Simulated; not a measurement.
# Bands of 1T-MgI₂ 4 layers along high-symmetry lines

1T-MgI₂ 4 layers, with a = 4.126 Å in the plane. These bands were calculated with the PBE functional (a plane-wave cutoff of 420 eV and 12 × 12 × 1 k-points). Zero is the top of the valence band.

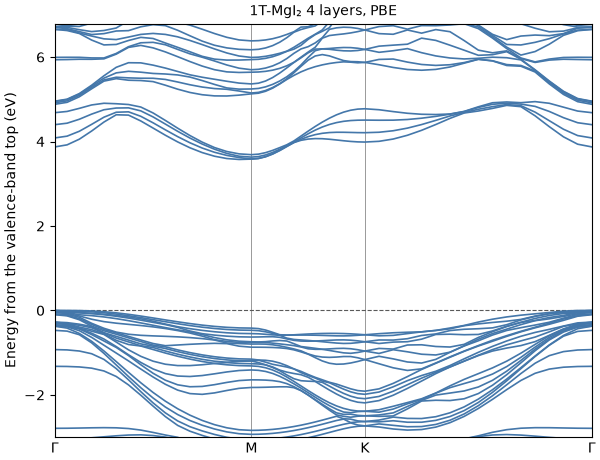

Along this path the valence-band top lies at Γ and the conduction-band bottom between M and Γ (about 6 % of the way from M). The gap between them is 3.57 eV and indirect; the smallest vertical gap is 3.87 eV, at Γ. Gaps from PBE tend to fall short of measured ones, often by a third or more. Spin–orbit coupling is left out.

Run time: 58 s on 4 threads of AMD EPYC 9R14 (Zen 4), shared host (SCF, bands and DOS, PBE-D3(BJ), MgI2, 12 atoms, k-mesh 12×12×1, cutoff 420 eV).
